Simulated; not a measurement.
# 2H-WSe2 3 layers, 2H (AA'): gap against displacement field D/eps0, fitted and tested on a withheld row

System: 2H-WSe2 3 layers, 2H (AA'), 6 Se and 3 W in the cell. Cell as run: a = 3.281, b = 3.281, c = 63.569 Å, angles 90.0, 90.0, 120.0°, 9 atoms. From the study “The 3-layer 2H-WSe2 (2H stacking) between two gates”.

Method: plane-wave DFT, PBE-D3(BJ), built-in PAW (set soft_1); response to a displacement field between two gates; PAW set soft_1. The program's warnings: xc potential rough in thin density. Spin-orbit coupling is left out, which matters for the bands of elements this heavy.

The smaller of the gaps on the path and on the k-mesh, counted as 0 under 0.03 eV.

Results; the value marked ? is withheld:

```
displacement field D/eps0 (V/nm)  gap (eV)
                         -1.8095    1.0324
                               0         ?
                         0.90476    1.0715
                          1.8095    1.0324
                          2.7143    0.9723
                           3.619    0.8962
```

Q: Fit the rows given and predict the gap at displacement field D/eps0 = 0 V/nm.

**Law.** A field shifts band edges to first order where they sit on different layers and to second order through mixing, so the gap is fitted as a parabola in the field. In symbols, E_g = c0 + c1 D + c2 D², with gap in eV.

**Fit.** Least squares on 5 rows gives c0 = 1.07999, c1 = 2.2221e-4 and c2 = -0.014255.

```
displacement field D/eps0 (V/nm)  computed      fit  computed − fit
                         -1.8095    1.0324  1.03291        -0.00051
                         0.90476    1.0715  1.06852         0.00298
                          1.8095    1.0324  1.03372        -0.00132
                          2.7143    0.9723  0.97557        -0.00327
                           3.619    0.8962  0.89409         0.00211
```

The linear term is 2.2e-4 eV per V/nm and the quadratic one -0.0143 eV per (V/nm)².

**Prediction.** At displacement field D/eps0 = 0 V/nm the law predicts 1.07999 eV. The computed value is 1.0851 eV, 0.00511 above the prediction (0.5 % of it). The row lies between fitted rows, so this is an interpolation. The miss is 2.2 times the rms residual of the fit, 0.00228.

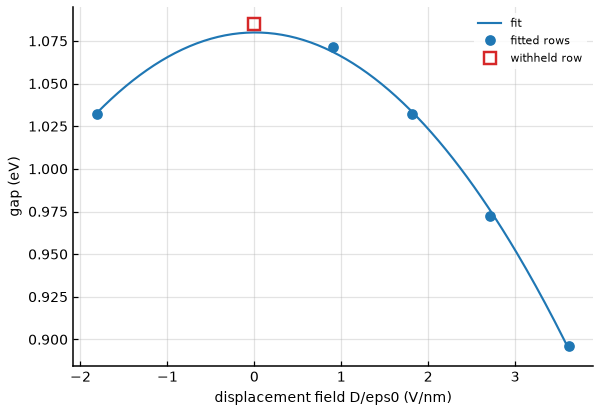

The rows, the fitted law and the withheld row.

Measured cost of this study's runs, whether or not they are used above (PBE-D3(BJ), WSe2, 9 atoms, k-mesh 24×24×1, cutoff 420 eV), all on 4 threads of Arm Neoverse V1, shared host:

| run | runs | wall time |
| --- | --- | --- |
| SCF, bands and DOS | 3 | 3.8 to 4.2 min each |
| SCF and bands | 3 | 3.9 to 4 min each |

[Logs are printed without paths, hosts, clocks, repeated set-up lines and the standing remarks that a program may print on its own settings, such as how far it seeks lower states.]

[Hosts, paths, dates, database ids (printed as entryN), source tags and the programs' standing remarks are cut or masked in the printed files.]

[Maps of the electrostatic potential energy from the program leave out the sawtooth potential of an applied field or a dipole correction, so their vacuum need not be flat; planar profiles and work functions include it.]
